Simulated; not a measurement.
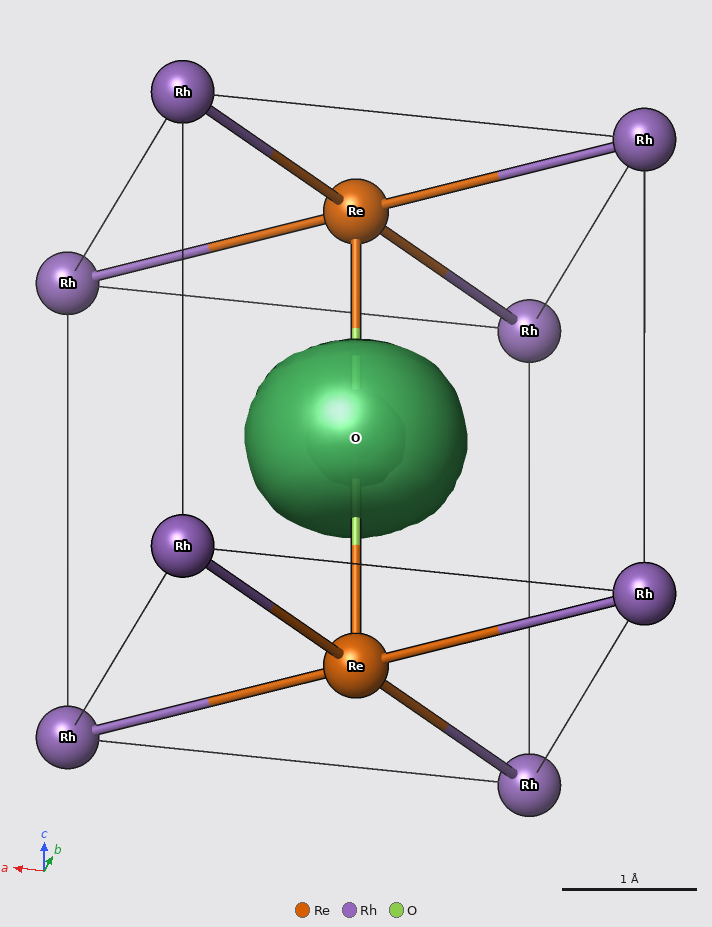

ReRhO. Isosurface of the electron localisation function at 0.7 (green), seen at an oblique angle. Only the valence region is drawn (cores and ρ < 0.01 e/Å³ removed). Sticks mark near contacts.

Space group P4/mmm; a structure generated by program, which may or may not match a known phase; computed without spin polarisation.

Theory: DFT PBE, scalar-relativistic, plane waves, PAW.

Question: Where are the electrons localised?

Answer: At this value the surface marks out one region wrapped around O (its valence shell), counted in one cell of 3 atoms. Any copies at cell faces, edges or corners count once.

Values along some short contacts:
Re–O (1.87 Å): the ELF peaks at about 0.85 in the valence shell of O, 0.5 Å from its nucleus, and drops to about 0.20 between the two atoms; no shared electron pair shows on this line. Re–Rh (2.53 Å): the ELF is about 0.35 at the midpoint.

Timing: the PBE single point behind this (3 atoms in its input) took 1.7 min of wall time on one thread of Arm Neoverse N1, with a peak memory of 0.61 GiB. The host was shared, so the time is rough. The program was a development build.
